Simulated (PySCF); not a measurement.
## NMR shielding calculation, with input and output: C$_{7}$H$_{11}$N

The run: NMR shielding calculation of C$_{7}$H$_{11}$N. Method and program: GIAO BHandHLYP/3-21G NMR shielding, non-relativistic, gas phase (PySCF 2.14.0).

The geometry comes from this level: GFN2-xTB. It belongs to a series of runs on one base structure; here: BHandHLYP/3-21G; guess atom. Figures and captions count atoms from 1; the log counts them from 0 in places.

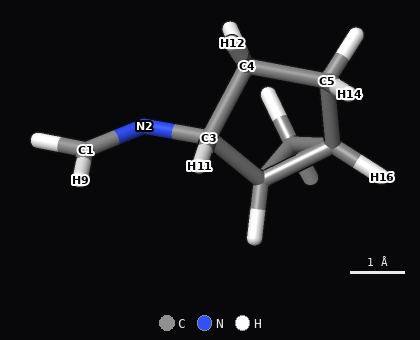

**Figure 1.** The input geometry (stick view, seen at a tilt; atoms are numbered from 1 in the order of the input). Bond lengths as drawn: C–C 1.50 to 1.54 Å, C–H 1.08 to 1.11 Å and C–N 1.25 to 1.43 Å.

## The input
```
{"job": {"kind": "nmr", "xc": "BHandHLYP", "basis": "3-21G", "pop": false, "scf": {"guess": "atom"}}, "charge": 0, "multiplicity": 1}
C      2.833519     0.112952    -0.855555
N      1.851789    -0.090892    -0.110262
C      0.537038     0.319504    -0.503521
C     -0.091611     1.189219     0.603952
C     -1.588157     0.855294     0.621803
C     -1.677180    -0.556654     0.085705
C     -0.744275    -1.569025     0.675665
C     -0.388900    -0.881239    -0.609046
H      2.779466     0.611471    -1.832109
H      3.808584    -0.218163    -0.528591
H      0.544782     0.857687    -1.470069
H      0.092307     2.248423     0.429532
H      0.375878     0.919846     1.550344
H     -2.139545     1.528280    -0.038748
H     -2.006792     0.947238     1.625066
H     -2.629231    -0.883360    -0.307947
H     -1.030476    -2.608594     0.617303
H     -0.188678    -1.320307     1.564175
H     -0.348321    -1.452429    -1.525159
```

The first line tells a small driver script what to run in PySCF; the rest is the geometry in Å.

Hardware: 1 CPU thread, shared host.

Launched with:
```bash
OMP_NUM_THREADS=1 python <driver script> task.json out
```

## The program's output
```
final grid: 148544 points
cycle   1  E = -325.8824002740  dE =  3.324e+00  |g| = 7.926e-01  |ddm| = 4.433e+00
cycle   2  E = -325.9067905966  dE = -2.439e-02  |g| = 7.420e-01  |ddm| = 1.844e+00
cycle   3  E = -326.0372920246  dE = -1.305e-01  |g| = 1.423e-01  |ddm| = 1.087e+00
cycle   4  E = -326.0416263102  dE = -4.334e-03  |g| = 4.638e-02  |ddm| = 1.511e-01
cycle   5  E = -326.0421027064  dE = -4.764e-04  |g| = 7.670e-03  |ddm| = 6.211e-02
cycle   6  E = -326.0421180794  dE = -1.537e-05  |g| = 2.086e-03  |ddm| = 1.192e-02
cycle   7  E = -326.0421193622  dE = -1.283e-06  |g| = 6.008e-04  |ddm| = 4.301e-03
cycle   8  E = -326.0421194672  dE = -1.050e-07  |g| = 2.120e-04  |ddm| = 1.101e-03
cycle   9  E = -326.0421194788  dE = -1.159e-08  |g| = 4.469e-05  |ddm| = 3.000e-04
cycle  10  E = -326.0421194794  dE = -5.563e-10  |g| = 7.601e-06  |ddm| = 8.655e-05
converged SCF energy = -326.0421194794

GIAO shielding tensors (ppm)
atom      isotropic    diamagn.    paramagn.     s11        s22        s33       span
  0 C       76.425     251.973    -175.548    -17.251     97.590    148.936    166.187
  1 N      -96.293     325.226    -421.519   -448.783   -102.365    262.269    711.051
  2 C      141.331     234.146     -92.815    121.669    133.572    168.750     47.081
  3 C      179.233     237.943     -58.710    150.827    183.739    203.132     52.305
  4 C      181.640     239.261     -57.621    157.366    188.454    199.099     41.733
  5 C      189.817     248.988     -59.171    156.507    185.487    227.456     70.949
  6 C      200.523     248.897     -48.374    181.786    198.904    220.880     39.094
  7 C      184.462     238.095     -53.632    146.795    180.931    225.662     78.867
  8 H       25.183      29.765      -4.581     21.194     25.953     28.403      7.209
  9 H       25.688      28.771      -3.083     24.482     24.560     28.022      3.541
 10 H       29.582      31.074      -1.491     25.915     28.169     34.663      8.748
 11 H       31.648      30.573       1.075     26.619     29.325     39.001     12.382
 12 H       31.290      28.027       3.263     27.345     27.980     38.545     11.200
 13 H       31.451      30.693       0.758     25.983     28.900     39.470     13.487
 14 H       31.448      30.109       1.339     26.705     28.374     39.265     12.561
 15 H       32.148      33.770      -1.622     25.257     28.634     42.554     17.297
 16 H       32.726      32.668       0.059     27.105     27.675     43.399     16.294
 17 H       32.156      28.209       3.947     25.461     31.361     39.645     14.184
 18 H       32.212      31.282       0.930     25.791     29.053     41.791     16.000
```

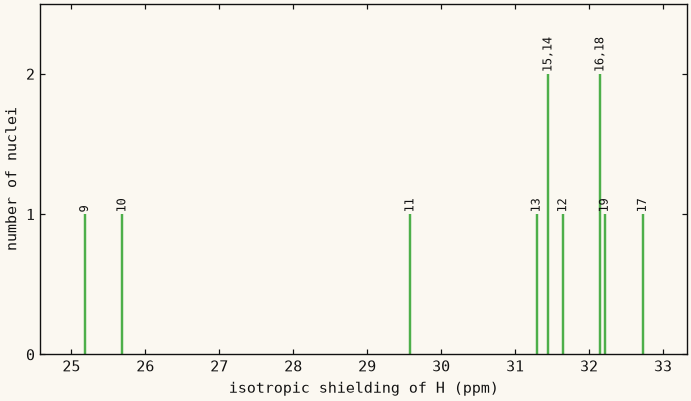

**Figure 2.** Isotropic shieldings of the hydrogen nuclei in this fixed geometry, labelled by atom number; shielding grows to the right, so chemical shift grows to the left. The least shielded is H9 (25.2 ppm), the most shielded H17 (32.7 ppm).

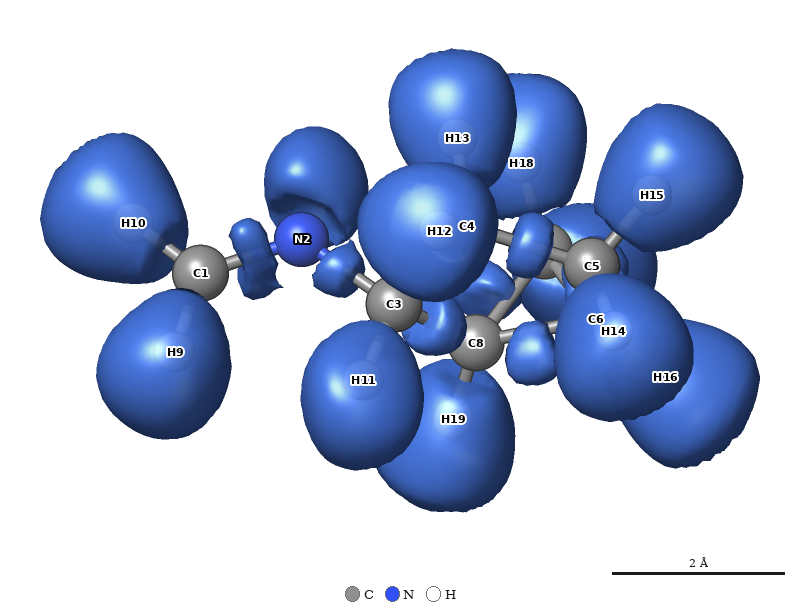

**Figure 3.** Isosurface of the electron localisation function at 0.8 (blue), seen from the side. Only the valence region is drawn (cores and ρ < 0.01 e/Å³ removed). Profiles from the grid: C–N (1.25 Å): the ELF peaks at about 0.90 between the atoms; a multiple bond by its length, whose ELF region spreads away from the axis. C–C (1.50 Å): the ELF peaks at about 0.85 between the atoms (a covalent bond).

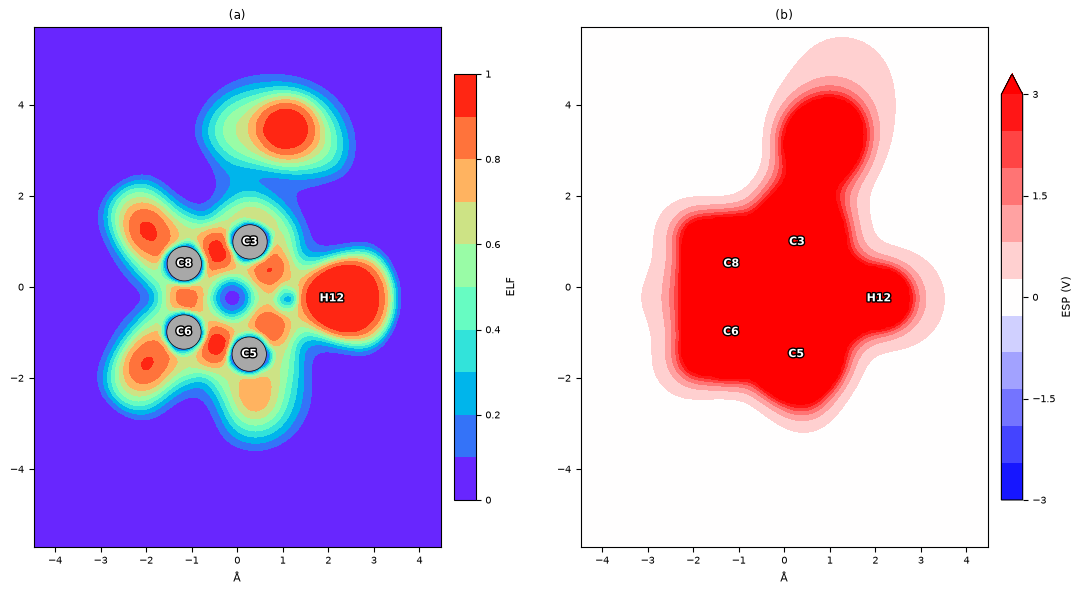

**Figure 4.** (a) ELF; (b) molecular electrostatic potential on the plane of atoms C5, C6 and C8. Grey discs, where drawn, cover atomic cores. The section cuts through C and H sites. C–C (1.52 Å): the ELF peaks at about 0.95 between the atoms (a shared electron pair). The potential has no marked negative region in this plane.

## Key numbers

| quantity | value |
| --- | --- |
| outcome | converged |
| total energy | −326.042119 hartree |
| HOMO | −7.99 eV |
| LUMO | 1.83 eV |
| dipole moment | 1.39 D |
| isotropic shielding, C | 76.4 to 200.5 ppm |
| isotropic shielding, N | −96.3 ppm |
| isotropic shielding, H | 25.2 to 32.7 ppm |
| wall time | 26 s |
| peak memory | 0.58 GiB |

## Notes

Settings chosen away from the usual ones: BHandHLYP/3-21G; guess atom.

Hardware used: one thread of Arm Neoverse N1. The machine was shared with other jobs.
